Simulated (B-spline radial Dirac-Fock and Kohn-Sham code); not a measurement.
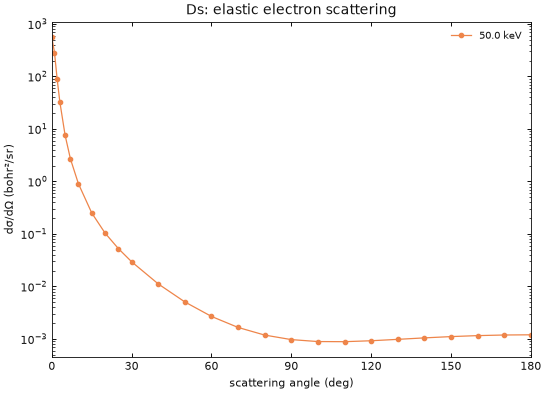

Differential cross section for elastic electron scattering against angle at 50.0 keV, computed at the marked angles. System: neutral Ds. Method: Dirac partial waves in the static Dirac–Fock field with Furness–McCarthy exchange, no polarisation or absorption (computed with a B-spline radial code).

Question: What does this calculation give for the integrated and first transport cross sections at 50.0 keV, and for the share scattered backwards?

Answer: 1.64 and 0.0248 bohr²; 0.37 % goes into the backward hemisphere.

Question: Where are the minima at 50.0 keV?

Answer: Near 110° (8.9 × 10⁻⁴ bohr²/sr), to the spacing of the grid.

Question: By what factor does the cross section at 50.0 keV drop from 0° to 180°?

Answer: From 564 to 0.0012 bohr²/sr, a factor of 470000.
